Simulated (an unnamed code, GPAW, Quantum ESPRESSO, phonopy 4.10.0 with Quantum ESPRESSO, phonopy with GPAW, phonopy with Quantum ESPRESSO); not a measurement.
# LiSc (Pm-3m): converging finite-displacement phonons

Which setting is enough for the force constants of LiSc (Pm-3m)?

Program: Quantum ESPRESSO 7.5. Level of theory: DFT PBE, scalar-relativistic, plane waves, JTH PAW pseudopotentials (first level). Results are calculated unless marked as measured.

The structure was built from a prototype and need not be the compound's stable phase.

## (1) Starting point

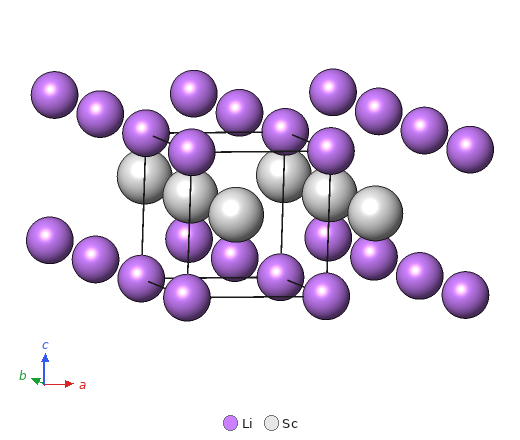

Start, viewed slightly off an axis; lithium purple, scandium white. 2×3×1 cells are drawn. Some periodic images of atoms are drawn too.

## (2) A probe with smearing

A cheap run with smearing and empty bands tells whether the crystal has a gap, which sets the smearing width and the k meshes later on.

This step: DFT PBE, scalar-relativistic, plane waves, PAW; PAW set soft_1 (unnamed code).

File input.yaml:

```yaml
crystal:
  lattice:
    - [3.52230651, 0.0, 0.0]
    - [0.0, 3.52230651, 0.0]
    - [0.0, 0.0, 3.52230651]
  atoms:
    - { symbol: Li, position: [0.0, 0.0, 0.0] }
    - { symbol: Sc, position: [0.5, 0.5, 0.5] }
kpoints:
  mp_grid: { grid: [6, 6, 6] }
hamiltonian:
  xc: pbe
  pseudopotentials: { kind: paw, paw: { folder: soft_1 } }
scf:
  occupations: { method: gaussian, width: 0.1 }
output:
  forces: true
  stress: true
  eigenvalues: true
```

On the command line:

```bash
$ dft run input.yaml --threads 2 --pin off --max-ram 5120MiB --backend cpu --events-out ev --progress --plain --runs-dir out
```

Numbers of over 12 decimals in the logs are rounded to 6 here.

What it wrote:

```text
Engine: dft, aarch64-unknown-linux-gnu
Pseudopotentials: kind: paw
Pseudopotential: Li, paw, valence charge 3, recommended cutoff 420 eV (normal), soft_1/Li.paw
Pseudopotential: Sc, paw, valence charge 11, recommended cutoff 420 eV (normal), soft_1/Sc.paw
Functional definition: PBE
  parameter kappa = 0.804
  parameter beta = 0.066725
  exchange = pbe_x(kappa = kappa, mu = beta*pi^2/3)
  correlation = pbe_c(beta = beta)
Crystal: 2 atoms, lattice volume = 43.700 Å³
Basis set: ecut = 420 eV, 847 PW (Γ), exchange–correlation on 48×48×48 points (8 copies of the dense FFT grid, shifted against one another)
Bands: 11, of which v1, the nominal top of the filled ones, is band 7 counted from 1 (6 counted from 0)
Symmetry: 48 space group operations
Space group: Pm-3m (ITA 221), of the structure as read, at distance tolerance 3.5e-5 Å
k-points: 20 of 216
Non-local potential: Li, projectors of the file, l = 0: 3, l = 1: 2, l = 2: 1
[...]
E_aug_tail   = 0.000306  (compensation charges beyond the density's cutoff)
  E_ewald      = -862.138386
  E_smearing   = -0.014985  (= −TS)
  E_closure    = 0.000000  (closes the sum)
  Σ components = -2340.072295   (vs F -2340.072295, Δ=0.00e0)
--- Forces (eV/Å), atoms counted from 1 ---
  atom   1  Li    -0.00000000    -0.00000000     0.00000000
  atom   2  Sc     0.00000000     0.00000000     0.00000000
  max |Σ_I F_I| component: 4.94e-29 eV/Å
--- Stress (GPa, compression-positive) ---
       -1.079281      -0.000000       0.000000
       -0.000000      -1.079281       0.000000
        0.000000       0.000000      -1.079281
  P = ⅓ Tr σ = -1.0793 GPa (-10.793 kbar)
--- Band table (eV; the first three rows and the last of 20) ---
  k-point 0: bands = [... 3 lower, -22.9848, -22.9848, 1.1297, 5.6478, 5.6478, 8.0322, 8.0322, 8.0322]
  k-point 1: bands = [... 3 lower, -22.9827, -22.9827, 1.4520, 5.6164, 5.7480, 7.6931, 7.6931, 8.0545]
  k-point 2: bands = [... 3 lower, -22.9786, -22.9786, 2.3108, 5.1921, 5.9636, 7.1842, 7.1842, 8.0997]
  k-point 19: bands = [... 3 lower, -23.0596, -23.0596, 4.9616, 4.9616, 4.9616, 8.6687, 8.6687, 9.7677]
[key lines of the parts left out:]
SCF converged after 7 iterations
Free energy (F): -2340.072295 eV
Fermi energy:    5.625881 eV
```

Run time: 0.87 s. Hardware: 2 threads of Arm Neoverse V2, shared host; peak memory 0.27 GiB; 1.1 s of CPU time.

Numbers from this step:

```yaml
pressure: -1.079 GPa
volume_per_atom: 21.85 Å³
gap_on_the_k_mesh: 0 eV
```

No gap opens on this mesh, so smearing is kept; the start stands at -1.1 GPa.

## (3) Relaxing the cell, Quantum ESPRESSO PBE

A level has its own equilibrium cell, which is sought here; levels that aren't relaxed below take the first one's cell. Plane waves with JTH PAW potentials: the basis doesn't move with the atoms and converges with the cutoff.

This step: DFT PBE, scalar-relativistic, plane waves, JTH PAW pseudopotentials (Quantum ESPRESSO 7.5).

File relax.py:

```python
import os
import numpy as np
from ase.io import read, write
from ase.calculators.espresso import Espresso, EspressoProfile
from ase.constraints import FixSymmetry
from ase.optimize import BFGS
from ase.filters import FrechetCellFilter

def calculator(label):
    return Espresso(profile=EspressoProfile(command='mpirun -n 2 pw.x -nk 2', pseudo_dir=os.path.abspath('pseudo')), directory=label,
                    pseudopotentials={'Li': 'Li.upf', 'Sc': 'Sc.upf'}, kpts=(12, 12, 12),
                    input_data=dict(ecutwfc=68.0, ecutrho=340.0, occupations='smearing', smearing='fd', degauss=0.00735, conv_thr=1e-10,
                                    mixing_beta=0.7, electron_maxstep=200, tprnfor=True, tstress=True))

atoms = read('POSCAR')
atoms.set_constraint(FixSymmetry(atoms, symprec=1e-3))
atoms.calc = calculator('relax')
opt = BFGS(FrechetCellFilter(atoms), trajectory='relax.traj')
if not opt.run(fmax=0.002, steps=80):
    raise RuntimeError('relaxation not converged')
print('cell', atoms.cell.cellpar().round(4), 'volume per atom', round(atoms.get_volume() / len(atoms), 4))
```

File POSCAR:

```
Li Sc
 1.0000000000000000
     3.5223065099999999    0.0000000000000000    0.0000000000000000
     0.0000000000000000    3.5223065099999999    0.0000000000000000
     0.0000000000000000    0.0000000000000000    3.5223065099999999
 Li  Sc 
   1   1
Direct
  0.0000000000000000  0.0000000000000000  0.0000000000000000
  0.5000000000000000  0.5000000000000000  0.5000000000000000
```

On the command line:

```bash
$ python relax.py
```

What it wrote:

```text
[clock times left out]
Step          Energy          fmax
BFGS:    0    -2339.869760        0.130141
BFGS:    1    -2339.870443        0.117495
BFGS:    2    -2339.873302        0.002495
BFGS:    3    -2339.873307        0.000215
cell [ 3.4894  3.4894  3.4894 90.     90.     90.    ] volume per atom 21.2433
```

Relaxation path:

```csv
step,energy less that of the first step (eV),volume (Å³)
1,0.0000,43.70
2,-0.0007,43.58
3,-0.0035,42.46
4,-0.0035,42.49
```

```csv
"conventional cell, symmetrised",before,after,change
a (Å),3.522,3.489,-0.9 %
b (Å),3.522,3.489,-0.9 %
c (Å),3.522,3.489,-0.9 %
volume (Å³/atom),21.85,21.24,-2.8 %
```

The relaxed structure:

```
CELL_PARAMETERS angstrom
3.48940 0.00000 0.00000
0.00000 3.48940 0.00000
0.00000 0.00000 3.48940
ATOMIC_POSITIONS crystal
Li 0.00000 0.00000 0.00000
Sc 0.50000 0.50000 0.50000
```

Numbers from this step:

```yaml
volume_per_atom: 21.24 Å³
```

The cutoff is raised for this step, since the stress converges more slowly than the forces and a low one would shrink the cell.

## (4) Displaced cells, Quantum ESPRESSO PBE (own cell)

At the zone centre all cells move alike, so single atoms of the unit cell are moved, by 0.02 Å along the few directions that symmetry leaves unlike. A plane-wave run of another program serves as the yardstick of the series.

File forces.py:

```python
import os
import numpy as np
from ase.io import read, write
from ase.calculators.espresso import Espresso, EspressoProfile
from glob import glob

def calculator(label):
    return Espresso(profile=EspressoProfile(command='mpirun -n 2 pw.x -nk 2', pseudo_dir=os.path.abspath('pseudo')), directory=label,
                    pseudopotentials={'Li': 'Li.upf', 'Sc': 'Sc.upf'}, kpts=(12, 12, 12),
                    input_data=dict(ecutwfc=50.0, ecutrho=250.0, occupations='smearing', smearing='fd', degauss=0.00735, conv_thr=1e-10,
                                    mixing_beta=0.7, electron_maxstep=200, tprnfor=True, tstress=False))

forces = []
for name in sorted(glob('POSCAR-*')):
    atoms = read(name, format='vasp')
    atoms.calc = calculator(name.replace('POSCAR', 'disp'))
    forces.append(atoms.get_forces())
    print(name, 'energy', round(atoms.get_potential_energy(), 6), 'eV  largest force', round(float(abs(forces[-1]).max()), 5), 'eV/A', flush=True)
np.save('forces.npy', np.array(forces))
```

File POSCAR:

```
Li Sc
 1.0000000000000000
     3.4893985000000010    0.0000000000000000    0.0000000000000000
     0.0000000000000000    3.4893985000000010    0.0000000000000000
     0.0000000000000000    0.0000000000000000    3.4893985000000010
 Li  Sc 
   1   1
Direct
  0.0000000000000000  0.0000000000000000  0.0000000000000000
  0.5000000000000000  0.5000000000000000  0.5000000000000000
```

File displace.py:

```python
import phonopy
from phonopy.interface.calculator import read_crystal_structure, write_supercells_with_displacements

cell, info = read_crystal_structure('POSCAR', interface_mode='vasp')
ph = phonopy.Phonopy(cell, supercell_matrix=[1, 1, 1], primitive_matrix='P')
ph.generate_displacements(distance=0.02)
write_supercells_with_displacements('vasp', ph.supercell, ph.supercells_with_displacements)
ph.save('phonopy_disp.yaml')
print(len(ph.supercells_with_displacements), 'displaced supercells of', len(ph.supercell), 'atoms')
```

On the command line:

```bash
$ python displace.py
$ python forces.py
```

What it wrote:

```text
POSCAR-001 energy -2339.866008 eV  largest force 0.05539 eV/A
POSCAR-002 energy -2339.865997 eV  largest force 0.05586 eV/A
```

The largest force component is 0.056 eV/Å. The forces are taken at 50 Ry, well under the cutoff of the relaxation, so they carry a larger basis error.

## (5) Force constants by phonopy, Quantum ESPRESSO PBE (own cell)

Forces over shifts give the constants, symmetry fills in the rest, and the drift of the forces is removed so that the acoustic modes vanish at Γ.

File phonons.py:

```python
import numpy as np
import phonopy

ph = phonopy.load('phonopy_disp.yaml', produce_fc=False, is_nac=False)
f = np.load('forces.npy')
ph.forces = f - f.mean(axis=1, keepdims=True)
ph.produce_force_constants()
ph.symmetrize_force_constants()
ph.run_qpoints([[0, 0, 0]])
print('THz', np.round(ph.qpoints.frequencies[0], 3))
ph.set_irreps([0, 0, 0], degeneracy_tolerance=0.05)
ph.show_irreps()
```

On the command line:

```bash
$ python phonons.py
```

What it wrote:

```text
THz [-0.    -0.    -0.    10.633 10.633 10.633]

-------------------------------
  Irreducible representations
-------------------------------
q-point: [0. 0. 0.]
Point group: m-3m
Point group at q-point: m-3m

Original rotation matrices:

     1         2         3         4         5         6
 --------  --------  --------  --------  --------  --------
  1  0  0  -1  0  0   0 -1  0   0  1  0  -1  0  0   1  0  0
  0  1  0   0 -1  0   1  0  0  -1  0  0   0 -1  0   0  1  0
  0  0  1   0  0 -1   0  0  1   0  0 -1   0  0  1   0  0 -1

     7         8         9        10        11        12
 --------  --------  --------  --------  --------  --------
  0  1  0   0 -1  0   1  0  0  -1  0  0   0 -1  0   0  1  0
 -1  0  0   1  0  0   0 -1  0   0  1  0  -1  0  0   1  0  0
  0  0  1   0  0 -1   0  0 -1   0  0  1   0  0 -1   0  0  1

    13        14        15        16        17        18
 --------  --------  --------  --------  --------  --------
 -1  0  0   1  0  0   0  1  0   0 -1  0   0  0  1   0  0 -1
  0  1  0   0 -1  0   1  0  0  -1  0  0   1  0  0  -1  0  0
  0  0 -1   0  0  1   0  0 -1   0  0  1   0  1  0   0 -1  0

    19        20        21        22        23        24
 --------  --------  --------  --------  --------  --------
  0  0  1   0  0 -1   0  0  1   0  0 -1   0  0  1   0  0 -1
  0 -1  0   0  1  0  -1  0  0   1  0  0   0  1  0   0 -1  0
  1  0  0  -1  0  0   0 -1  0   0  1  0  -1  0  0   1  0  0

    25        26        27        28        29        30
 --------  --------  --------  --------  --------  --------
  0  0 -1   0  0  1   0  0 -1   0  0  1   0  0 -1   0  0  1
  1  0  0  -1  0  0   0 -1  0   0  1  0  -1  0  0   1  0  0
  0 -1  0   0  1  0  -1  0  0   1  0  0   0  1  0   0 -1  0

    31        32        33        34        35        36
 --------  --------  --------  --------  --------  --------
  0  0 -1   0  0  1   0  1  0   0 -1  0   1  0  0  -1  0  0
[...]
37        38        39        40        41        42
 --------  --------  --------  --------  --------  --------
[...]
43        44        45        46        47        48
 --------  --------  --------  --------  --------  --------
[...]
Transformation matrix:

 1.000  0.000  0.000
 0.000  1.000  0.000
 0.000  0.000  1.000

Rotation matrices after transformation matrix:

     E         i        C4        S4       C4^2       sgh
 --------  --------  --------  --------  --------  --------
[...]
C4        S4       C4^2       sgh       C2        sgd
 --------  --------  --------  --------  --------  --------
[...]
C4^2       sgh       C2        sgd       C3        S6
 --------  --------  --------  --------  --------  --------
[...]
C2        sgd       C3        S6        C4        S4
 --------  --------  --------  --------  --------  --------
[...]
C3        S6        C2        sgd       C3        S6
 --------  --------  --------  --------  --------  --------
[...]
C4        S4        C3        S6        C4        S4
 --------  --------  --------  --------  --------  --------
[...]
0  1  0   0 -1  0   0  0  1   0  0 -1   0  0  1   0  0 -1
  1  0  0  -1  0  0   1  0  0  -1  0  0   0 -1  0   0  1  0

    C3        S6        C2        sgd       C3        S6
 --------  --------  --------  --------  --------  --------
  0 -1  0   0  1  0  -1  0  0   1  0  0   0 -1  0   0  1  0
  0  0  1   0  0 -1   0  0  1   0  0 -1   0  0 -1   0  0  1
 -1  0  0   1  0  0   0  1  0   0 -1  0   1  0  0  -1  0  0

    C2        sgd       C3        S6        C4        S4
 --------  --------  --------  --------  --------  --------
 -1  0  0   1  0  0   0  1  0   0 -1  0   1  0  0  -1  0  0
  0  0 -1   0  0  1   0  0 -1   0  0  1   0  0 -1   0  0  1
  0 -1  0   0  1  0  -1  0  0   1  0  0   0  1  0   0 -1  0

Character table:

  1 (  -0.000): T1u
    ( 3,   0.0) ( 3, 180.0) ( 1,   0.0) ( 1, 180.0) ( 1, 180.0) ( 1,   0.0)
    ( 1,   0.0) ( 1, 180.0) ( 1, 180.0) ( 1,   0.0) ( 1, 180.0) ( 1,   0.0)
    ( 1, 180.0) ( 1,   0.0) ( 1, 180.0) ( 1,   0.0) ( 0,   0.0) ( 0,   0.0)
    ( 1, 180.0) ( 1,   0.0) ( 0,   0.0) ( 0,   0.0) ( 1,   0.0) ( 1, 180.0)
    ( 0,   0.0) ( 0,   0.0) ( 1, 180.0) ( 1,   0.0) ( 0,   0.0) ( 0,   0.0)
    ( 1,   0.0) ( 1, 180.0) ( 0,   0.0) ( 0,   0.0) ( 1,   0.0) ( 1, 180.0)
    ( 0,   0.0) ( 0,   0.0) ( 1, 180.0) ( 1,   0.0) ( 0,   0.0) ( 0,   0.0)
    ( 1, 180.0) ( 1,   0.0) ( 0,   0.0) ( 0,   0.0) ( 1,   0.0) ( 1, 180.0)

  4 (  10.633): T1u
    ( 3,   0.0) ( 3, 180.0) ( 1,   0.0) ( 1, 180.0) ( 1, 180.0) ( 1,   0.0)
    ( 1,   0.0) ( 1, 180.0) ( 1, 180.0) ( 1,   0.0) ( 1, 180.0) ( 1,   0.0)
    ( 1, 180.0) ( 1,   0.0) ( 1, 180.0) ( 1,   0.0) ( 0,   0.0) ( 0,   0.0)
    ( 1, 180.0) ( 1,   0.0) ( 0,   0.0) ( 0,   0.0) ( 1,   0.0) ( 1, 180.0)
    ( 0,   0.0) ( 0,   0.0) ( 1, 180.0) ( 1,   0.0) ( 0,   0.0) ( 0,   0.0)
    ( 1,   0.0) ( 1, 180.0) ( 0,   0.0) ( 0,   0.0) ( 1,   0.0) ( 1, 180.0)
    ( 0,   0.0) ( 0,   0.0) ( 1, 180.0) ( 1,   0.0) ( 0,   0.0) ( 0,   0.0)
    ( 1, 180.0) ( 1,   0.0) ( 0,   0.0) ( 0,   0.0) ( 1,   0.0) ( 1, 180.0)
```

Worked out from the results:

* highest optical zone-centre mode (no LO-TO term): 354.7 cm⁻¹
* lowest optical zone-centre mode: 354.7 cm⁻¹

No LO-TO term; unit eigenvectors of the mass-weighted matrix. The modes at Γ (shares of kinetic energy by element, %):

```csv
mode,frequency (cm⁻¹),symmetry,Li %,Sc %
1,0.0,T1u,13,87
2,0.0,T1u,13,87
3,0.0,T1u,13,87
4,354.7,T1u,87,13
5,354.7,T1u,87,13
6,354.7,T1u,87,13
```

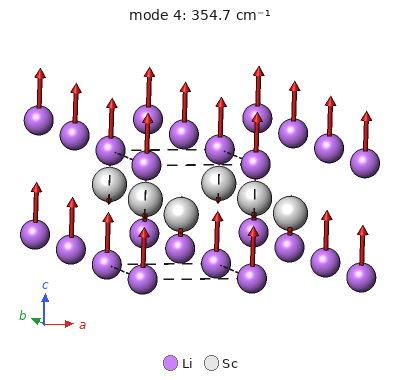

Displacement patterns of mode 4 at Γ; arrows are exaggerated. 2×3×1 cells are drawn. Some periodic images of atoms are drawn too.

The lowest optical mode at Γ lies at 355 cm⁻¹.

## (6) Forces on displaced atoms, grid spacing 0.13 Å

On a coarse grid the energy ripples as an atom moves between points, which second derivatives magnify. Atomic orbitals (dzp) on a grid make a smaller and less complete basis than plane waves.

This step: DFT PBE, scalar-relativistic, numerical atomic orbitals (dzp), GPAW PAW setups (GPAW 26.7.0).

File forces.py:

```python
import os
import numpy as np
from ase.io import read, write
from gpaw import GPAW, FermiDirac
from glob import glob
from ase.parallel import parprint, world

def calculator(label):
    return GPAW(mode='lcao', basis='dzp', h=0.13, xc='PBE', kpts={'size': (12, 12, 12), 'gamma': True},
                occupations=FermiDirac(0.1), convergence={'density': 1e-7}, maxiter=200, txt=label + '.txt')

forces = []
for name in sorted(glob('POSCAR-*')):
    atoms = read(name, format='vasp')
    atoms.calc = calculator(name.replace('POSCAR', 'disp'))
    forces.append(atoms.get_forces())
    parprint(name, 'energy', round(atoms.get_potential_energy(), 6), 'eV  largest force', round(float(abs(forces[-1]).max()), 5), 'eV/A', flush=True)
if world.rank == 0:
    np.save('forces.npy', np.array(forces))
```

POSCAR is that of step 4.

displace.py is that of step 4.

On the command line:

```bash
$ python displace.py
$ mpirun -n 2 gpaw python forces.py
```

What it wrote:

```text

```

The run was cut off at its time limit.

The time allotted to this level ran out, so this level gives no phonons.

## (7) Forces on displaced atoms, grid spacing 0.28 Å

Edit forces.py of step 6 so:

```diff
@@ -8,3 +8,3 @@
 def calculator(label):
-    return GPAW(mode='lcao', basis='dzp', h=0.13, xc='PBE', kpts={'size': (12, 12, 12), 'gamma': True},
+    return GPAW(mode='lcao', basis='dzp', h=0.28, xc='PBE', kpts={'size': (12, 12, 12), 'gamma': True},
                 occupations=FermiDirac(0.1), convergence={'density': 1e-7}, maxiter=200, txt=label + '.txt')
```

POSCAR is that of step 6.

displace.py is that of step 6.

What it wrote:

```text
POSCAR-001 energy -5.862953 eV  largest force 0.0552 eV/A
POSCAR-002 energy -5.863006 eV  largest force 0.05521 eV/A
```

The largest force component is 0.055 eV/Å.

(Continued in part 2 of 2.)

[Host names and launcher messages were left out of these logs when they were recorded.]

[Logs are printed without paths, hosts, clocks, repeated set-up lines and the standing remarks that a program may print on its own settings, such as how far it seeks lower states.]

[Hosts, paths, dates, database ids (printed as entryN), source tags and the programs' standing remarks are cut or masked in the printed files.]
